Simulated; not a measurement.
# The potential across Zr₂CCl₂ MXene bilayer

Zr₂CCl₂ MXene bilayer between vacuum on both sides (PBEsol-D3(BJ), 18 × 18 k-points in the plane). The curve is the electrostatic potential energy of an electron, averaged over planes parallel to the surface; zero is the Fermi level.

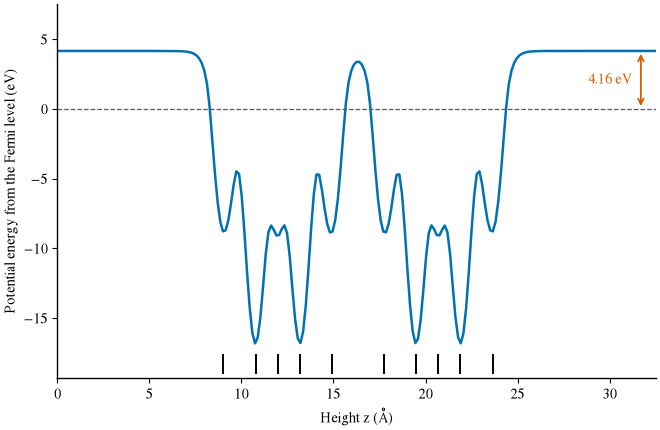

Away from the layers the potential is flat, and its height above the Fermi level is the work function: 4.16 eV on both faces. The ticks at the foot mark the ten atomic layers, 14.7 Å from the first to the last. Near the atoms the curve depends on how their cores are smoothed; only its flat parts count here. Whether such a sheet can be made isn't tested here.

Values given without a source come from calculations.

Measured cost: 43 s on 4 threads of Intel Xeon Platinum 8375C at 2.90GHz (Ice Lake), shared host (SCF, bands and DOS, PBEsol-D3(BJ), Zr2CCl2, 10 atoms, k-mesh 18×18×1, cutoff 420 eV).
